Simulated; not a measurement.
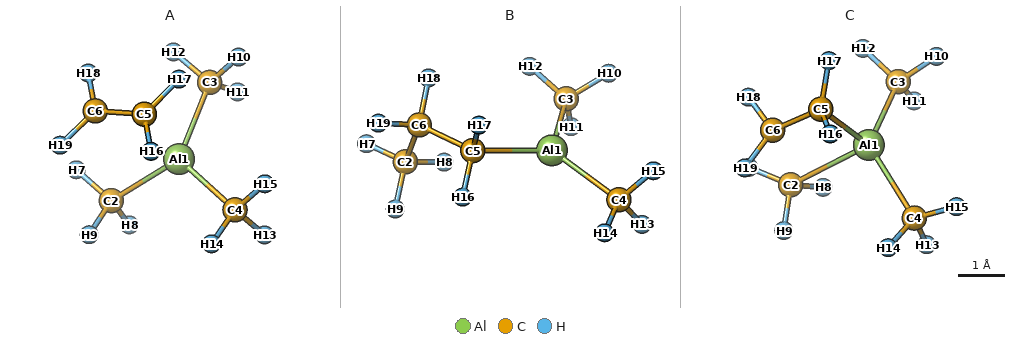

Three geometries of C₅H₁₃Al: a saddle point and the two relaxed ends that it joins, in shuffled order. Style: ball-and-stick. Shown at a tilt. Sticks join atoms that are closer than about 1.2 times the sum of their covalent radii (a little more with hydrogen).

Stationary points at PBE0-D4/def2-TZVP, single-point energies with CCSD(T)/CBS, PBE-D4, SPW92 (LDA), B97M-V (def2-TZVPP where no basis is named). The energies are electronic, without zero-point or thermal terms, and both ends are the relaxed geometries reached downhill from the saddle, with any fragments still in contact. CCSD(T)/CBS stands for a frozen-core estimate: MP2 correlation extrapolated from def2-TZVPP and def2-QZVPP, CCSD(T) minus MP2 from the smaller set.

Question: Which frame is the transition state, what reaction does it lead through, and what barrier is to be expected?

Answer: Frame C is the saddle point. Counted by bonded pieces, A holds C₂H₄ + C₃H₉Al and B holds C₅H₁₃Al. From A over the saddle to B, bonds form: Al1–C5 (2.62 → 2.05 → 1.97 Å), C2–C6 (3.15 → 2.12 → 1.52 Å). A bond breaks: Al1–C2 (1.97 → 2.16 → 3.43 Å). The saddle has one imaginary mode, 460i cm⁻¹. With CCSD(T)/CBS the barrier is 108.5 kJ/mol from A and 164.7 kJ/mol from B, and B lies 56.2 kJ/mol below A.

```csv
level,barrier from A (kJ/mol),barrier from B (kJ/mol),B less A (kJ/mol)
CCSD(T)/CBS,108.5,164.7,−56.2
PBE-D4,77.6,138.1,−60.5
SPW92 (LDA),55.5,137.0,−81.5
B97M-V,94.0,155.9,−61.9
```

Against CCSD(T)/CBS, B97M-V comes closest on the barrier from A (−14.5 kJ/mol) and SPW92 (LDA) misses most (−53.0 kJ/mol).

Limits of the set-up: the start holds two separate molecules, 2.6 Å apart at their closest, whose relative position is a soft coordinate.

Timing: 11 of the runs behind this (inputs of 19 atoms) needed 2.1 s to 2.8 min of wall time each (median 2.6 s), on one NVIDIA H100 GPU, with 4 threads of AMD EPYC 7R13. Of these: PBE-D4/def2-TZVPP (3 runs), 2.5 to 2.6 s each; B97M-V/def2-TZVPP (3 runs), 2.9 to 4.7 s each; PBE0-D4/def2-TZVP vibrational analysis (2 runs), 2.4 to 2.8 min each. Each time covers all that its run computed. The hosts and some GPUs were shared, so the times are rough. The program was a development build.
